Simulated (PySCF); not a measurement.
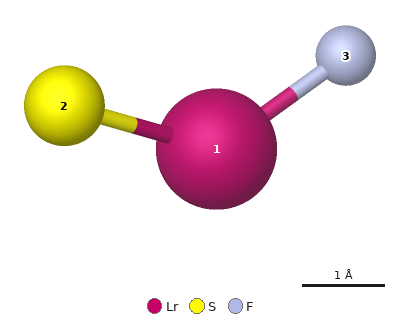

LrSF, before the relaxation. A ball-and-stick model, seen from a free direction.

Computed with RKS PBE0, Lr Stuttgart RSC 1997 with ECP60, S def2-SVP, F def2-SVP; non-relativistic Hamiltonian with scalar-relativistic core potentials; density fitting in PySCF 2.14.0.

Input
```
mol = gto.M(atom='''
Lr    -0.10368     0.00000    -0.14847
S      2.02822     0.00000     0.80563
F     -1.98288     0.00000     0.69253''',
    basis={'Lr': 'Stuttgart RSC 1997', 'S': 'def2-SVP', 'F': 'def2-SVP'},
    ecp={'Lr': 'Stuttgart RSC 1997'},
    charge=0, spin=0)
mf = dft.RKS(mol, xc='PBE0')
mf.grids.atom_grid = (50, 194)  # f atoms: at least (60, 302), unpruned
mf = mf.density_fit()  # Lr AutoAux, S def2-universal-JKFIT, F def2-universal-JKFIT
mf.conv_tol = 1e-08; mf.max_cycle = 55
mf.kernel(dm0)
# quasi-Newton relaxation in Cartesian coordinates to a largest gradient under 0.00045 Eh/bohr, steps kept in the point group
```

Launched with:
```bash
OMP_NUM_THREADS=2 python run.py
```

**Predict the outcome.**

F3 moves most after the best rigid fit: 0.28 Å. Largest moves by element: F 0.28 Å, S 0.25 Å, Lr 0.22 Å. Some distances before and after: Lr1–F3 2.059 → 1.985 Å, Lr1–S2 2.336 → 2.304 Å. Among the angles between lasting bonds that change: S2–Lr1–F3 131.8° → 110.5°. Over 5 geometry steps the energy falls by 4.77 kcal/mol. The largest force component goes from 0.95 to 0.0012 eV/Å.

History of the run:

```tsv
step	E − E(0), kcal/mol	largest force component, eV/Å
0	0.00	0.9499
1	-2.65	0.5302
2	-4.59	0.4310
3	-4.74	0.1895
4	-4.77	0.0152
5	-4.77	0.0012
```

Final geometry:

```xyz
3

Lr   -0.1265    0.0000   -0.3624
S     1.7986    0.0000    0.9041
F    -1.7304    0.0000    0.8079
```

The end point in the same view:

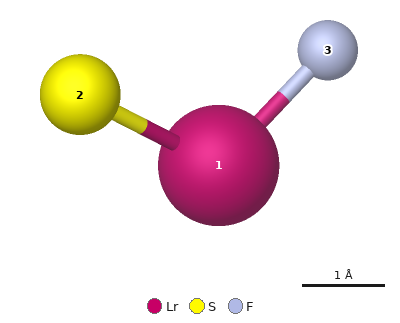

Time and hardware: the PySCF run behind this (3 atoms in its input) took 28 s on 2 threads of Arm Neoverse V2. The host was shared, so the time is rough.
